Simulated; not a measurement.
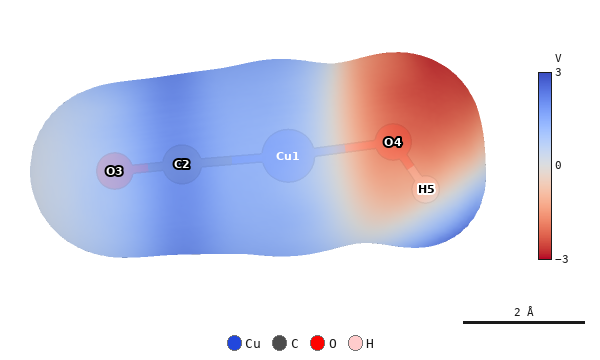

*CHCuO2. The molecular electrostatic potential painted on the density surface at 0.004 e/bohr³, seen across its widest extent; red is negative and blue positive.*

Geometry: PBE0-D4/def2-TZVP.

Level of theory: RKS PBE0-D4/def2-TZVP.

Input

```
crystal:
  periodic: [false, false, false]
  atoms:
    - {symbol: Cu, position_ang: [-0.045857, 0.121950, -0.140486]}
    - {symbol: C, position_ang: [-0.078184, 0.174885, 1.636730]}
    - {symbol: O, position_ang: [-0.092152, 0.191464, 2.763537]}
    - {symbol: O, position_ang: [-0.044959, 0.150724, -1.906394]}
    - {symbol: H, position_ang: [0.261162, -0.639024, -2.353376]}
basis:
  gaussian: {orbitals: def2-TZVP, initial_orbitals: start.molden}
hamiltonian: {xc: pbe0, dispersion: d4}
scf: {omitted_lower_state_checks: [starts]}
output: {orbitals: {seedname: orbitals}}
```

Run with:

```sh
dft run in.yaml --threads 4 --pin off --events-out ev --progress --plain --max-ram 3916MiB
```

Where is the surface potential most negative and most positive?

The most negative region (about −2.7 V) lies over O4, the most positive (about +2.1 V) over H5. O4 is a likely acceptor of a hydrogen bond.

A run of the PBE0-D4/def2-TZVP single point behind this (5 atoms in its input) took 3.2 s on 4 threads of Intel Xeon at 2.5 GHz. The host was shared with other jobs. The program was a development build.
